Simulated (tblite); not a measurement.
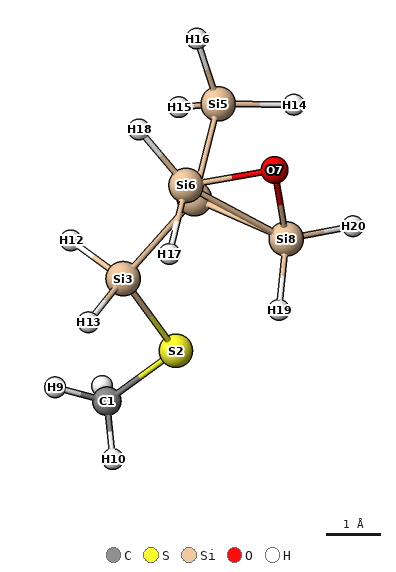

This is the input geometry for a relaxation of CH12OSSi5. The picture is a ball-and-stick view, seen from a free direction.

The calculation used GFN2-xTB geometry optimisation, gas phase (tblite).

```xyz
20

C     4.1095   -0.1739    0.3795
S     2.3964    0.1636    0.9036
Si    1.1293   -0.4266   -0.7162
Si   -0.9716    0.2030   -0.4703
Si   -1.4902    2.2503   -1.0651
Si   -2.4998   -1.3740   -0.8013
O    -3.4669   -0.6971    0.4170
Si   -2.0223   -0.4885    1.3552
H     4.0608   -0.7314   -0.5871
H     4.6454   -0.8435    1.0782
H     4.6703    0.7553    0.1756
H     1.6632    0.2581   -1.9140
H     1.2449   -1.8926   -0.8274
H    -1.8818    2.9949    0.1339
H    -0.2858    2.9257   -1.6100
H    -2.5059    2.2899   -2.1038
H    -1.9879   -2.6845   -0.3551
H    -3.0618   -1.4469   -2.1392
H    -1.5071   -1.7030    1.9752
H    -2.2436    0.6319    2.2842
```

> Where does the relaxation end?

Over 272 geometry steps the energy falls by 191.5 kJ/mol. The largest move after the best rigid fit is that of H10, 2.22 Å. Largest moves by element: H 2.22 Å, S 1.47 Å, O 0.89 Å, Si 0.70 Å, C 0.65 Å. Near-neighbour distances that change, for instance: Si6–Si8 2.380 → 2.822 Å, Si4–Si5 2.194 → 2.346 Å, Si4–Si6 2.221 → 2.370 Å, Si3–Si4 2.207 → 2.325 Å. Among the angles between lasting bonds that change: Si6–O7–Si8 87.8° → 117.2°, Si4–Si6–H17 110.3° → 123.3°, Si4–Si3–H12 107.6° → 120.1°. Among other motions, torsion angles change about Si3–Si4 by about 80°, C1–S2 by about 50°, Si6–O7 by about 45°. The run took 7.5 s on 1 thread of Arm Neoverse N1, with other jobs on the host.

Final geometry:

```xyz
20

C     4.1270    0.1341   -0.1935
S     2.5013    0.9267   -0.3470
Si    1.2081   -0.7869   -0.1248
Si   -0.9250    0.1319   -0.2402
Si   -1.0996    2.4099   -0.7741
Si   -2.4802   -1.3188   -1.2858
O    -3.1168   -1.4922    0.2308
Si   -2.3750   -0.6707    1.4593
H     4.1949   -0.3712    0.7653
H     4.8707    0.9218   -0.2539
H     4.2653   -0.5730   -1.0060
H     1.6718   -1.7082   -1.1722
H     1.6750   -1.4118    1.1208
H    -1.5074    3.2237    0.3763
H     0.1743    2.9334   -1.2535
H    -2.0979    2.6463   -1.8243
H    -2.1444   -2.6722   -1.7258
H    -3.5657   -0.7923   -2.1096
H    -1.9655   -1.6900    2.4252
H    -3.4157    0.1701    2.0460
```

After the run, drawn alike:

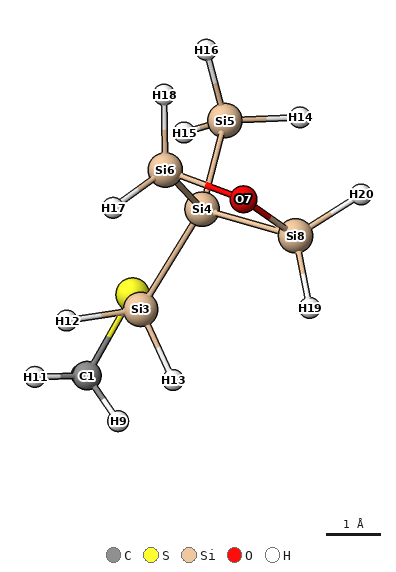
